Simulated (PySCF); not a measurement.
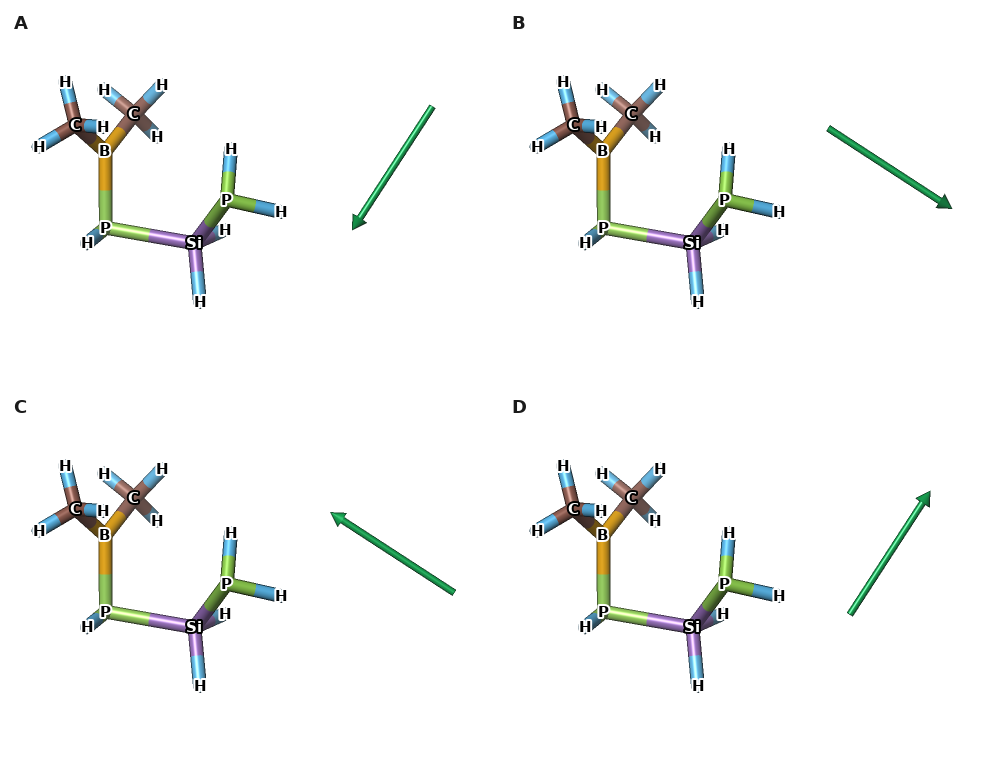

The same molecule four times, each with an arrow. The geometry was computed by an optimisation with GFN2-xTB. No frequency run is at hand to confirm it as a minimum. Method: PBE0/pcSseg-1, gas phase (PySCF 2.14.0).

> Which arrow points along the dipole moment, from the negative to the positive end?

D. The dipole moment is 1.20 D.

The geometry is semi-empirical. Around B, P, Si such bond lengths and angles can be off by a tenth of an ångström or more and by several degrees, and values that hang on the shape move with them.

Run time: the PBE0/pcSseg-1 NMR shielding run behind this (17 atoms in its input) took 24 s on one thread (processor not recorded).
